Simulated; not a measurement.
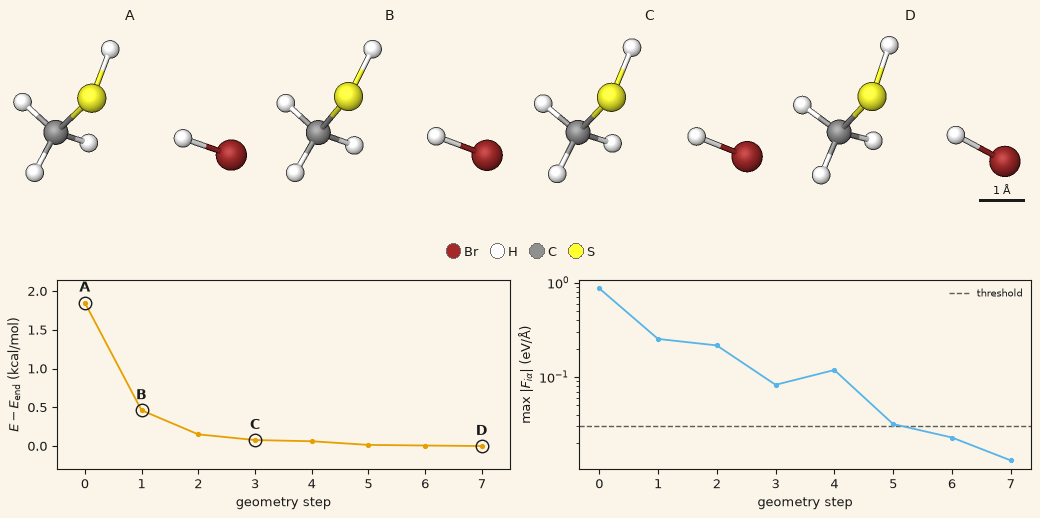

Frames of a relaxation of CH5BrS (coarse preliminary run), marked on the history of the run. A ball-and-stick model, seen at a tilt.

Method: RKS PBE-D4/def2-SVP. Set-up: force threshold 0.03 eV/Å; at most 250 steps.

Question: Describe the path.

Answer: Over 7 geometry steps the energy falls by 1.85 kcal/mol. The largest force component goes from 0.87 to 0.013 eV/Å. The atom that moves furthest after the best rigid fit is the Br atom (0.21 Å). By element the largest moves are Br 0.21 Å, H 0.19 Å, C 0.08 Å, S 0.05 Å. Near-neighbour distances that change, for instance: Br–H 1.425 → 1.486 Å, H–S 1.334 → 1.363 Å, C–H 1.086 → 1.106 Å, C–S 1.823 → 1.829 Å. From step 0 to 1: an H atom moves most (0.19 Å), energy −1.39 kcal/mol. From step 1 to 3: an H atom moves most (0.09 Å), energy −0.38 kcal/mol. From step 3 to 7: the Br atom moves most (0.12 Å), energy −0.08 kcal/mol.

```
step  E − E(0), kcal/mol  largest force component, eV/Å
   0                0.00                         0.8717
   1               -1.39                         0.2536
   2               -1.70                         0.2165
   3               -1.77                         0.0828
   4               -1.79                         0.1188
   5               -1.84                         0.0318
   6               -1.84                         0.0229
   7               -1.85                         0.0131
```

Limits of the set-up: the start holds two separate molecules, 2.3 Å apart at their closest, whose relative position is a soft coordinate.

Timing: the run behind this (8 atoms in its input) took 4.7 s (wall time) on 4 threads of Intel Xeon 6975P-C. The command was `dft run in.yaml --threads 4 --pin off --events-out ev --progress --plain --max-ram 9574MiB`. The host was shared, so the time is rough. The program was a development build.
